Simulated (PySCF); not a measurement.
# C$_{4}$H$_{14}$N$_{2}$Si$_{3}$ (SMILES C[SiH2]N([SiH3])[SiH2]CCC#N): what the fields show

Input

```
{"job": {"kind": "nmr", "xc": "PBE0", "basis": "pcSseg-1"}, "charge": 0, "multiplicity": 1}
C     -3.231988     1.175369     0.629657
Si    -2.170385    -0.343733     1.001571
N     -0.738467    -0.382372    -0.008938
Si    -0.718429     0.518282    -1.509934
Si     0.467552    -1.573209     0.389347
C      2.203960    -0.986651    -0.118144
C      2.509851     0.424163     0.390615
C      3.813374     0.847780    -0.046957
N      4.853856     1.152755    -0.411644
H     -3.589639     1.177664    -0.394837
H     -4.100104     1.188774     1.281105
H     -2.685102     2.098957     0.790924
H     -1.711749    -0.301547     2.393865
H     -2.935460    -1.575486     0.764230
H     -0.679809     1.945925    -1.173801
H      0.475646     0.144620    -2.263527
H     -1.910209     0.205003    -2.300242
H      0.185550    -2.850904    -0.274894
H      0.448471    -1.729088     1.847048
H      2.318654    -1.007359    -1.201677
H      2.944116    -1.680552     0.281814
H      1.765735     1.128114     0.006858
H      2.479825     0.450477     1.483512
```

Launched as:

```sh
OMP_NUM_THREADS=1 python probes_run.py task.json out
```

Geometry: GFN2-xTB.

All numbers below come from PBE0/pcSseg-1, SCF density, gas phase, non-relativistic (PySCF 2.14.0).

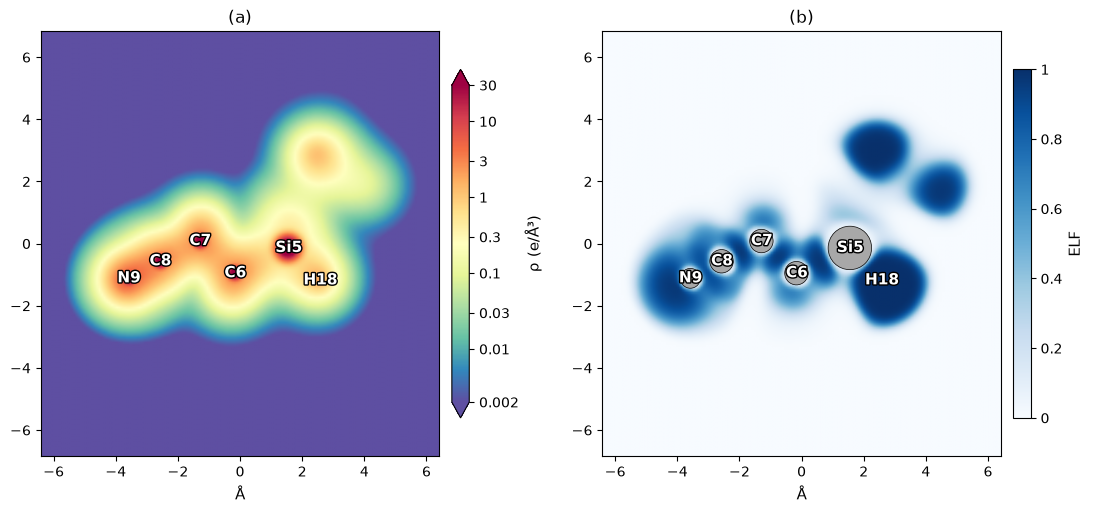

Figure 1. (a) total electron density; (b) ELF on the plane of atoms Si5, C6 and C7. Grey discs cover the atomic cores in the ELF map.

Read the bonding off the picture.

Answer. The plane passes through Si, C, N and H nuclei.
C–N (1.14 Å): the density is about 3.6 e/Å³ at the midpoint; the ELF peaks at about 0.85 between the atoms; a multiple bond.
C–C (1.44 Å): ρ at the midpoint is about 1.9 e/Å³; the ELF peaks at about 0.95 between the atoms: localised, covalent bonding.
C–Si (1.90 Å): the density is about 0.93 e/Å³ at the midpoint; the ELF peaks at about 0.95 between the atoms (a shared electron pair).
C–C (1.53 Å): ρ at the midpoint is about 1.6 e/Å³; the ELF peaks at about 0.95 between the atoms (a shared electron pair).
Si–H (1.47 Å): ρ is about 0.81 e/Å³ halfway; the ELF climbs to about 1 towards the hydrogen, as it does in any bond to H.
The ELF also peaks beside N9, away from the bonds: lone-pair regions.

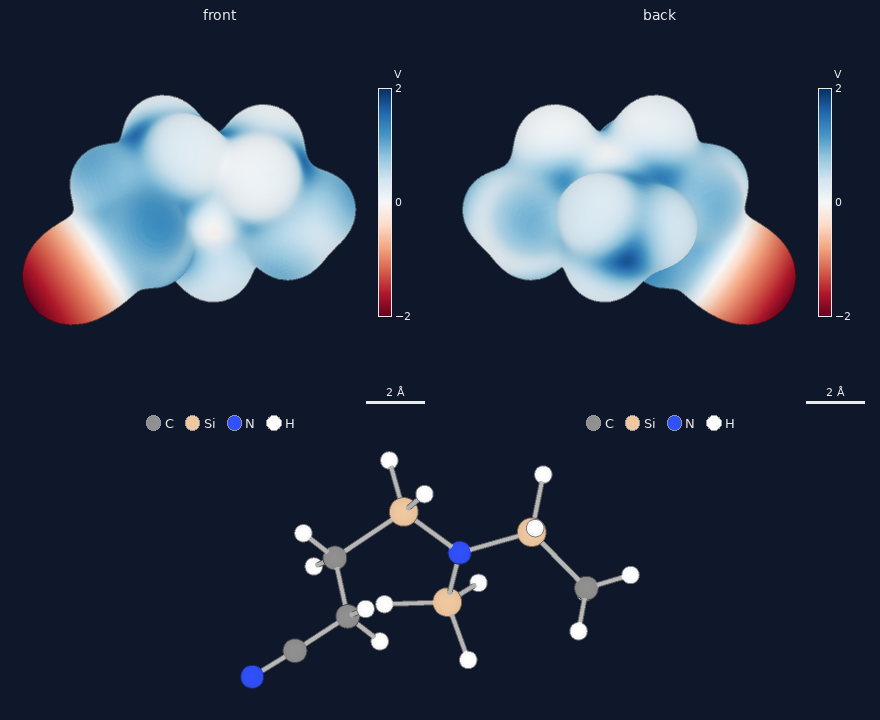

Figure 2. The electrostatic potential painted on the density surface at 0.002 e/bohr³, seen from the front and from behind; red is negative and blue positive. The bare structure is drawn below in the same view.

Describe the electrostatic potential map.

Answer. The most negative region (about −1.9 V) lies over N9, the most positive (about +1.5 V) over Si2, Si4 and Si5. N9 is a likely acceptor of a hydrogen bond.

How polar is the molecule by this calculation?

Answer. Its dipole moment is 4.27 D.

A run of the PBE0/pcSseg-1 NMR shielding calculation behind this (23 atoms in its input) took 1.9 min of wall time on one thread of Intel Xeon, with a peak memory of 1.1 GiB. The host was shared with other jobs.
